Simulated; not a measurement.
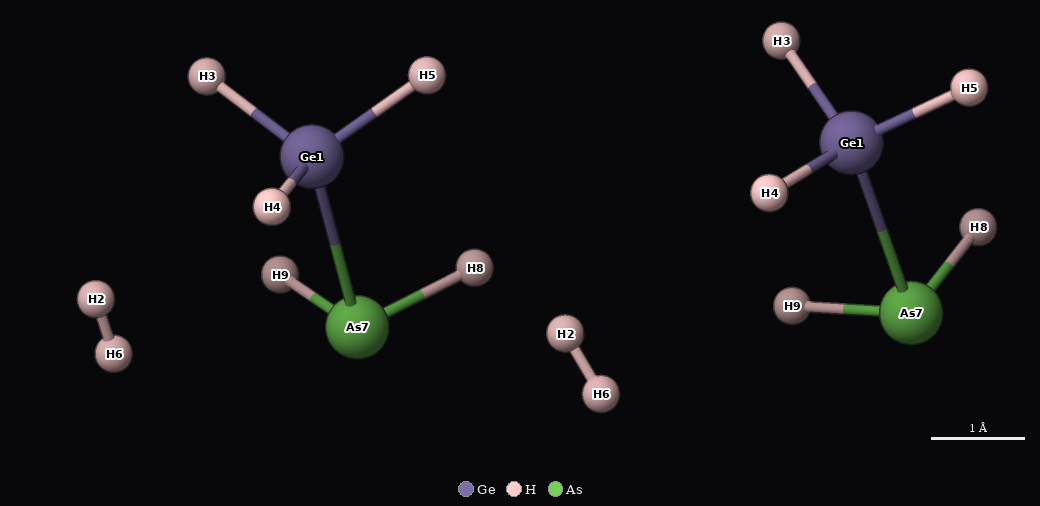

Two geometries of GeAsH7, drawn at one scale. One is the start of a relaxation, the other its converged end. A ball-and-stick model, seen from a free direction.

Level of theory: RKS PBE0-D4/def2-SVP. Settings: no spin polarisation; force threshold 0.03 eV/Å; at most 50 steps.

> Which of the two is the end point?

The right one is the relaxed one. The run was meant to prepare an end point of a later path (reaction) calculation, from a guessed geometry; whether the relaxed structure still is that end point isn't judged here. The atom that moves furthest after the best rigid fit is H3 (0.73 Å). By element the largest moves are H 0.73 Å, As 0.40 Å, Ge 0.26 Å. Some distances before and after: H2–H6 0.703 → 0.761 Å, Ge1–As7 2.401 → 2.428 Å. Bond angles that change, for instance: H5–Ge1–As7 110.7° → 108.3°. Among other motions, groups turn about Ge1–As7 by about 50°. Over 15 accepted moves (18 points after the start) the energy falls by 14.6 kJ/mol. The largest force component goes from 1.6 to 0.014 eV/Å. The line search rejected the trial steps at points 6, 8, 12 of the run, counted from 0. The forces were under the threshold at step 5 (counted from 0), but the run went on from there. The run took 49 s on 2 threads of Arm Neoverse V1, on a shared host, peak memory 0.23 GiB.

Limits of the set-up: the start holds two separate molecules, 2.7 Å apart at their closest, whose relative position is a soft coordinate.
